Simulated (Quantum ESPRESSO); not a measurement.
# Tuning the work function of Al(100), part 6 of 8

Wanted: work-function changes of Al(100) along a row of adsorbates.

Quantum ESPRESSO 7.5; plane-wave DFT, PBE, GBRV ultrasoft pseudopotentials.

So far. Step 7 (Projections on atomic orbitals, H overlayer): The atomic orbitals miss 1.5 % of the occupied states; for empty states the projections can miss much more. Step 8 (Relaxing the ions, O overlayer): The relaxation lowers the energy by 20 meV an atom. On the free atoms the largest force ends at 0.016 eV/Å.

### Step 9. SCF with pw.x, O overlayer

O.esm.in

```
&control
  prefix = 'O.esm'
  outdir = './out'
  pseudo_dir = './pseudo'
  calculation = 'scf'
  tprnfor = .true.
/
&system
  ibrav = 0
  nat = 6
  ntyp = 2
  ecutwfc = 40
  ecutrho = 200
  occupations = 'smearing'
  smearing = 'mv'
  degauss = 0.02
  assume_isolated = 'esm'
  esm_bc = 'bc1'
/
&electrons
  conv_thr = 1e-07
  mixing_beta = 0.4
  electron_maxstep = 120
  mixing_mode = 'local-TF'
/
ATOMIC_SPECIES
  Al  26.9815  al_pbe_v1.uspp.F.UPF
  O   15.9990  o_pbe_v1.2.uspp.F.UPF
CELL_PARAMETERS angstrom
  2.86378246380552 0.00000000000000 0.00000000000000
  0.00000000000000 2.86378246380552 0.00000000000000
  0.00000000000000 0.00000000000000 27.10000000000000
ATOMIC_POSITIONS crystal
  Al  0.000000000000 0.000000000000 -0.165375993350
  Al  0.500000000000 0.500000000000 -0.090652746050
  Al  0.000000000000 0.000000000000 -0.015929498850
  Al  0.500000000000 0.500000000000 0.060039051650
  Al  0.000000000000 0.000000000000 0.143878964750
  O   0.500000000000 0.500000000000 0.165375993350
K_POINTS automatic
  8 8 1 0 0 0
```

On the command line:

```
> OMP_NUM_THREADS=1 mpirun -n 2 pw.x -nk 2 -in O.esm.in > O.esm.out
```

Output:

```text
[banner, memory and clock lines left out]
Program PWSCF v.7.5 starts
[citation notice left out]

[...]
Message from routine setup:
[...]
bravais-lattice index     =            0
     lattice parameter (alat)  =       5.4118  a.u.
     unit-cell volume          =    1499.8435 (a.u.)^3
     number of atoms/cell      =            6
     number of atomic types    =            2
     number of electrons       =        21.00
     number of Kohn-Sham states=           15
     kinetic-energy cutoff     =      40.0000  Ry
     charge density cutoff     =     200.0000  Ry
     scf convergence threshold =      1.0E-07
     mixing beta               =       0.4000
     number of iterations used =            8  local-TF  mixing
     Exchange-correlation= SLA  PW   PBE  PBE
                           (   1   4   3   4   0   0   0)

     Effective Screening Medium Method
     Boundary Conditions: Vacuum-Slab-Vacuum
     total charge in unit cell        =   0.0000
     grid points for fit at edges     =        4

[...]
PseudoPot. # 1 for Al read from file:
     ./pseudo/al_pbe_v1.uspp.F.UPF
     Pseudo is Ultrasoft + core correction, Zval =  3.0
     Generated by new atomic code, or converted to UPF format
     Using radial grid of  893 points,  3 beta functions with:
                l(1) =   0
                l(2) =   1
                l(3) =   2
     Q(r) pseudized with  8 coefficients,  rinner =    0.900   0.900   0.900
                                                       0.900   0.900

     PseudoPot. # 2 for O  read from file:
     ./pseudo/o_pbe_v1.2.uspp.F.UPF
     Pseudo is Ultrasoft + core correction, Zval =  6.0
     Generated by new atomic code, or converted to UPF format
     Using radial grid of  737 points,  5 beta functions with:
                l(1) =   0
                l(2) =   0
                l(3) =   1
                l(4) =   1
                l(5) =   2
     Q(r) pseudized with  8 coefficients,  rinner =    0.900   0.900   0.900
                                                       0.900   0.900

     atomic species   valence    mass     pseudopotential
     Al                3.00    26.98150     Al( 1.00)
     O                 6.00    15.99900     O ( 1.00)

      8 Sym. Ops. (no inversion) found

[...]
number of k points=    15  Marzari-Vanderbilt smearing, width (Ry)=  0.0200
[...]
Dense  grid:    71623 G-vectors     FFT dimensions: (  25,  25, 240)

     Smooth grid:    51267 G-vectors     FFT dimensions: (  24,  24, 216)

     Initial potential from superposition of free atoms

     starting charge      20.9877, renormalised to      21.0000

     negative rho (up, down):  2.183E-04 0.000E+00
     Starting wfcs are   24 randomized atomic wfcs

     per-process dynamical memory:    58.1 Mb

     Self-consistent Calculation

     iteration #  1     ecut=    40.00 Ry     beta= 0.40
     Davidson diagonalization with overlap
     ethr =  1.00E-02,  avg # of iterations =  4.8

     negative rho (up, down):  1.101E-05 0.000E+00

     total energy              =     -65.70096836 Ry
     estimated scf accuracy    <       0.61265477 Ry

     iteration #  2     ecut=    40.00 Ry     beta= 0.40
[...]
negative rho (up, down):  5.241E-08 0.000E+00

[...]
total energy              =     -65.69792425 Ry
     estimated scf accuracy    <       0.25151826 Ry

     iteration #  3     ecut=    40.00 Ry     beta= 0.40
[...]
negative rho (up, down):  2.055E-05 0.000E+00

[...]
total energy              =     -65.96190763 Ry
     estimated scf accuracy    <       0.21588749 Ry

     iteration #  4     ecut=    40.00 Ry     beta= 0.40
[...]
total energy              =     -65.82272163 Ry
     estimated scf accuracy    <       1.23853426 Ry

     iteration #  5     ecut=    40.00 Ry     beta= 0.40
[...]
negative rho (up, down):  8.328E-06 0.000E+00

[...]
total energy              =     -65.87921300 Ry
     estimated scf accuracy    <       0.15939632 Ry

     iteration #  6     ecut=    40.00 Ry     beta= 0.40
[...]
negative rho (up, down):  2.588E-05 0.000E+00

[...]
total energy              =     -65.86727341 Ry
     estimated scf accuracy    <       0.16071562 Ry

[...]
iteration # 43     ecut=    40.00 Ry     beta= 0.40
[...]
negative rho (up, down):  2.105E-04 0.000E+00

[...]
total energy              =     -65.87951250 Ry
     estimated scf accuracy    <       0.00000364 Ry

     iteration # 44     ecut=    40.00 Ry     beta= 0.40
[...]
negative rho (up, down):  2.404E-04 0.000E+00

[...]
total energy              =     -65.87950593 Ry
     estimated scf accuracy    <       0.00000033 Ry

     iteration # 45     ecut=    40.00 Ry     beta= 0.40
[...]
negative rho (up, down):  2.386E-04 0.000E+00

[...]
total energy              =     -65.87950761 Ry
     estimated scf accuracy    <       0.00000038 Ry

     iteration # 46     ecut=    40.00 Ry     beta= 0.40
[...]
negative rho (up, down):  2.933E-04 0.000E+00

[...]
End of self-consistent calculation

          k = 0.0000 0.0000 0.0000 (  6479 PWs)   bands (ev):

   -24.6138 -14.6930 -13.6395 -12.1128 -10.3401  -8.8038  -8.8038  -8.1589
    -6.5621  -4.4329  -2.2795  -0.6928  -0.3866   0.2147   0.6455

          k = 0.0000 0.1250 0.0000 (  6455 PWs)   bands (ev):

   -24.5131 -14.4137 -13.3744 -11.8896 -10.1658  -9.5953  -8.7476  -7.9292
    -6.2287  -3.8873  -2.0189  -1.5218  -0.5566  -0.4251  -0.1231

[...]
the Fermi energy is    -4.0710 ev

!    total energy              =     -65.87949547 Ry
     estimated scf accuracy    <       0.00000008 Ry
     smearing contrib. (-TS)   =       0.00012566 Ry
     internal energy E=F+TS    =     -65.87962113 Ry

     The total energy is F=E-TS. E is the sum of the following terms:
     one-electron contribution =    1363.82316393 Ry
     hartree contribution      =    -679.70817871 Ry
     xc contribution           =     -28.56355211 Ry
     ewald contribution        =    -721.43105424 Ry

     convergence has been achieved in  46 iterations

     negative rho (up, down):  2.933E-04 0.000E+00

     Forces acting on atoms (cartesian axes, Ry/au):

     atom    1 type  1   force =     0.00000000    0.00000000   -0.00520637
     atom    2 type  1   force =     0.00000000    0.00000000    0.01357006
     atom    3 type  1   force =     0.00000000    0.00000000   -0.00812502
     atom    4 type  1   force =     0.00000000    0.00000000   -0.00004990
     atom    5 type  1   force =     0.00000000    0.00000000    0.00003260
     atom    6 type  2   force =     0.00000000    0.00000000   -0.00020005

     Total force =     0.016653     Total SCF correction =     0.000165

[...]
```

The job ended after 71 s (2 MPI ranks of Intel Xeon Platinum 8375C at 2.90GHz (Ice Lake), shared host; peak memory 0.37 GiB).

Numbers from this step:

- free energy: -896.3362 eV
- Fermi energy: -4.071 eV
- vacuum line at the lower end of the cell, over the Fermi level: 4.299 eV
- vacuum line at the upper end of the cell, over the Fermi level: 3.843 eV

The potential energy, planar mean oscillates, so the rows of the table below give means over windows of 2.03 Å about each position, cut where the curve ends. Its maxima inside the range that stand out by 2 % of the span (Å: eV): -3.5: -2.06, -1.5: -1.83, 0.6: -1.73, 2.7: -0.641. Its minima: -4.5: -11.8, -2.5: -11.9, -0.5: -11.9, 1.6: -11.9, 4.3: -17.1.

Electrostatic potential energy of an electron; zero at the Fermi level. The potential energy, planar mean by z; means over each step:

| z (Å) | potential energy, planar mean (eV) |
| --- | --- |
| -12.54 | 4.30 |
| -10.51 | 4.30 |
| -8.48 | 4.29 |
| -6.45 | 3.45 |
| -4.42 | -6.40 |
| -2.39 | -6.66 |
| -0.36 | -6.59 |
| 1.67 | -6.48 |
| 3.70 | -9.88 |
| 5.73 | 1.72 |
| 7.76 | 3.84 |
| 9.79 | 3.84 |
| 11.82 | 3.84 |

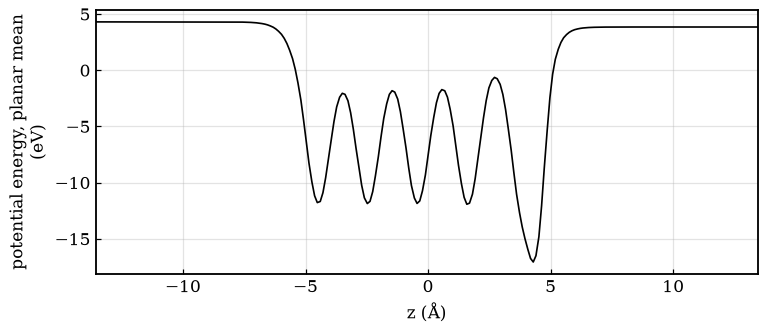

Potential energy, planar mean against z.

The covered face stands at 3.84 eV against 4.20 eV when clean.

Inside the slab this potential holds the local part of the pseudopotentials, which can be repulsive at the nuclei; only its value in the vacuum has a meaning of its own.

### Step 10. Projected density of states, O overlayer

O.pdos.in

```
&projwfc
  prefix = 'O.esm'
  outdir = './out'
  filpdos = 'O.pdos'
  Emin = -12.071
  Emax = -0.071
  DeltaE = 0.1
  ngauss = 0
  degauss = 0.01
/
```

On the command line:

```
> OMP_NUM_THREADS=1 mpirun -n 2 projwfc.x -in O.pdos.in > O.pdos.out
```

Output:

```text
[banner, memory and clock lines left out]
Program PROJWFC v.7.5 starts

          URL

     ./out/O.esm.save/

     IMPORTANT: XC functional enforced from input :
     Exchange-correlation= PBE
                           (   1   4   3   4   0   0   0)
     Any further DFT definition will be discarded
     Please, verify this is what you really want

     negative rho (up, down):  2.933E-04 0.000E+00

     Gaussian broadening (read from input): ngauss,degauss=   0    0.010000

     Calling projwave ....

  Problem Sizes
  natomwfc =           24
  nbnd     =           15
  nkstot   =           15
  npwx     =         3298
  nkb      =           58

     Atomic states used for projection
     (read from pseudopotential files):

     state #   1: atom   1 (Al ), wfc  1 (l=0 m= 1)
     state #   2: atom   1 (Al ), wfc  2 (l=1 m= 1)
     state #   3: atom   1 (Al ), wfc  2 (l=1 m= 2)
     state #   4: atom   1 (Al ), wfc  2 (l=1 m= 3)
     state #   5: atom   2 (Al ), wfc  1 (l=0 m= 1)
     state #   6: atom   2 (Al ), wfc  2 (l=1 m= 1)
     state #   7: atom   2 (Al ), wfc  2 (l=1 m= 2)
     state #   8: atom   2 (Al ), wfc  2 (l=1 m= 3)
     state #   9: atom   3 (Al ), wfc  1 (l=0 m= 1)
     state #  10: atom   3 (Al ), wfc  2 (l=1 m= 1)
     state #  11: atom   3 (Al ), wfc  2 (l=1 m= 2)
     state #  12: atom   3 (Al ), wfc  2 (l=1 m= 3)
     state #  13: atom   4 (Al ), wfc  1 (l=0 m= 1)
     state #  14: atom   4 (Al ), wfc  2 (l=1 m= 1)
     state #  15: atom   4 (Al ), wfc  2 (l=1 m= 2)
     state #  16: atom   4 (Al ), wfc  2 (l=1 m= 3)
     state #  17: atom   5 (Al ), wfc  1 (l=0 m= 1)
     state #  18: atom   5 (Al ), wfc  2 (l=1 m= 1)
     state #  19: atom   5 (Al ), wfc  2 (l=1 m= 2)
     state #  20: atom   5 (Al ), wfc  2 (l=1 m= 3)
     state #  21: atom   6 (O  ), wfc  1 (l=0 m= 1)
     state #  22: atom   6 (O  ), wfc  2 (l=1 m= 1)
     state #  23: atom   6 (O  ), wfc  2 (l=1 m= 2)
     state #  24: atom   6 (O  ), wfc  2 (l=1 m= 3)

[... projections of each state ...]
Lowdin Charges:

     Atom #   1: total charge =   2.9499, s =  1.1148,
     Atom #   1: total charge =   2.9499, p =  1.8351, pz=  0.5694, px=  0.6328, py=  0.6328,
     Atom #   2: total charge =   2.9663, s =  0.9238,
     Atom #   2: total charge =   2.9663, p =  2.0425, pz=  0.6755, px=  0.6835, py=  0.6835,
     Atom #   3: total charge =   2.9672, s =  0.9421,
     Atom #   3: total charge =   2.9672, p =  2.0251, pz=  0.6657, px=  0.6797, py=  0.6797,
     Atom #   4: total charge =   2.9693, s =  0.9665,
     Atom #   4: total charge =   2.9693, p =  2.0028, pz=  0.6506, px=  0.6761, py=  0.6761,
     Atom #   5: total charge =   2.1032, s =  0.7241,
     Atom #   5: total charge =   2.1032, p =  1.3792, pz=  0.4988, px=  0.4402, py=  0.4402,
     Atom #   6: total charge =   6.7677, s =  1.7402,
     Atom #   6: total charge =   6.7677, p =  5.0275, pz=  1.8067, px=  1.6104, py=  1.6104,
     Spilling Parameter:   0.0132

Note: The following floating-point exceptions are signalling: IEEE_DIVIDE_BY_ZERO IEEE_UNDERFLOW_FLAG IEEE_DENORMAL
Note: The following floating-point exceptions are signalling: IEEE_DIVIDE_BY_ZERO IEEE_UNDERFLOW_FLAG IEEE_DENORMAL
```

It took 1.4 s on 2 MPI ranks; peak memory 0.1 GiB.

Read from the output:

| Quantity | Value |
| --- | --- |
| spilling of the projection | 0.0132 |

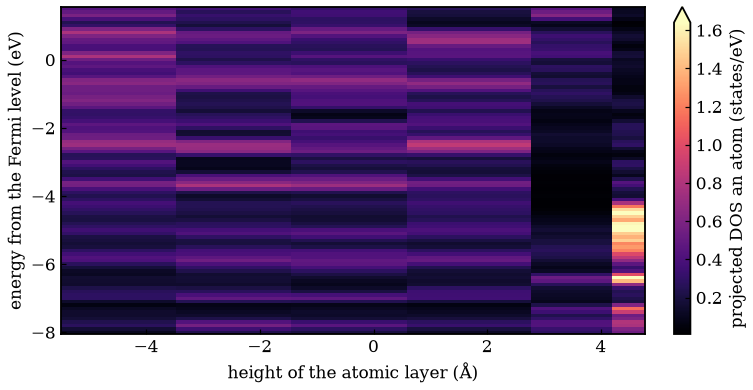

Projected DOS an atom over height of the atomic layer and energy from the Fermi level. Columns are the atomic layers from the bottom up.

The atomic orbitals miss 1.3 % of the occupied states; for empty states the projections can miss much more.

(Part 6 of 8 ends here.)

[Logs are printed without paths, hosts, clocks, repeated set-up lines and the standing remarks that a program may print on its own settings, such as how far it seeks lower states.]

[Hosts, paths, dates, database ids (printed as entryN), source tags and the programs' standing remarks are cut or masked in the printed files.]

[Maps of the electrostatic potential energy from the unnamed code leave out the sawtooth potential of an applied field or a dipole correction, so their vacuum need not be flat; planar profiles and work functions include it.]
